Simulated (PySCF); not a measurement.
System: C$_{5}$H$_{12}$SSi.

Input

```
{"job": {"kind": "uv", "xc": "B3LYP", "basis": "def2-SVPD", "nstates": 8, "ntriplets": 3}, "charge": 0, "multiplicity": 1}
C     -3.681763     0.582042    -0.002564
C     -3.401664    -0.687027     0.246034
S     -1.833015    -1.438555     0.411025
C     -0.671922    -0.050083     0.151468
C      0.759368    -0.545098     0.291804
C      1.759875     0.583699     0.066918
Si     3.568853     0.006921     0.205051
H     -4.704610     0.907563    -0.075647
H     -2.929637     1.337770    -0.141472
H     -4.176817    -1.426247     0.379807
H     -0.850047     0.348685    -0.848428
H     -0.897144     0.712643     0.898354
H      0.932046    -1.345748    -0.430704
H      0.893373    -0.967592     1.289719
H      1.567058     1.379065     0.790276
H      1.587458     1.018431    -0.920194
H      4.442806     1.160942    -0.010475
H      3.800430    -0.556266     1.535694
H      3.825548    -1.011895    -0.813801
```

Run with:

```sh
OMP_NUM_THREADS=1 python probes_run.py task.json out
```

Geometry: GFN2-xTB.

Computed with B3LYP/def2-SVPD, SCF density, gas phase (PySCF 2.14.0).

What can the converged electron density and electron localisation function tell about the bonding?

C–C (1.32 Å): ρ at the midpoint is about 2.3 e/Å³; the ELF peaks at about 0.90 between the atoms: a multiple bond.
C–S (1.75 Å): ρ is about 1.4 e/Å³ halfway; the ELF peaks at about 0.95 between the atoms; a covalent bond.
C–Si (1.90 Å): ρ at the midpoint is about 0.93 e/Å³; the ELF peaks at about 0.95 between the atoms: a shared electron pair.
C–H (1.08 Å): ρ is about 2 e/Å³ halfway; the ELF climbs to about 1 towards the hydrogen, as it does in any bond to H (an ordinary covalent bond to hydrogen).

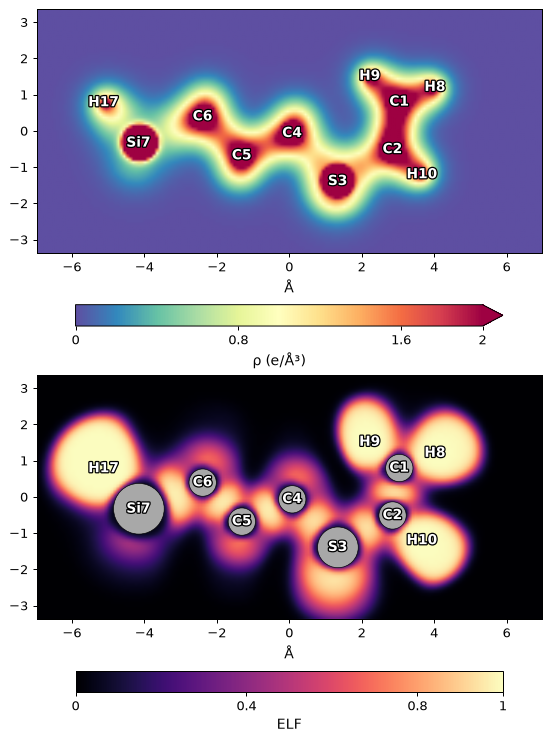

Computed electron density and electron localisation function on the plane of atoms C2, C1 and H8, in this order. Grey discs cover the atomic cores in the ELF map. 

Cost: the TDDFT B3LYP/def2-SVPD run behind this (19 atoms in its input) took 60 s of wall time on one thread of Arm Neoverse V2, with a peak memory of 0.97 GiB. The host was shared with other jobs, which can slow a run.
